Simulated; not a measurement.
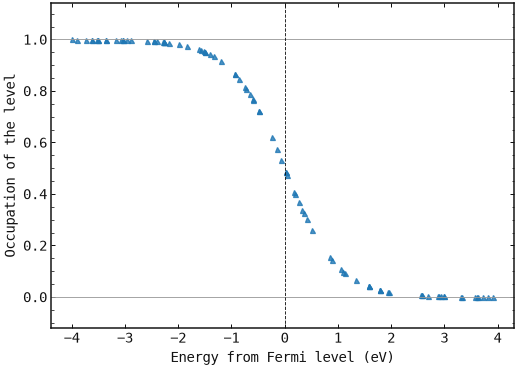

Occupations of the one-electron levels of the k mesh against their energy, from a run on SiS$_{2}$, space group Fm-3m (No. 225), 3 atoms in the cell, fluorite type, with the program.

Question: Which smearing scheme was used (Fermi-Dirac, Gaussian, Methfessel-Paxton or cold), and about what width?

Answer: Fermi-Dirac smearing with a width of 0.5 eV. The occupations stay between 0 and 1 and have long exponential tails; the slope at the Fermi level is 1/(4 × width).

Question: Is that width safe?

Answer: It is wide: energies, forces and moments pick up smearing errors, and small gaps get partly filled, so it should be reduced or extrapolated to zero width.

Run time: the run behind this (3 atoms in its input) took 0.47 s (wall time) on 4 threads of Arm Neoverse V1, with a peak memory of 0.29 GiB. The host was shared, so the time is rough. The program was a development build.
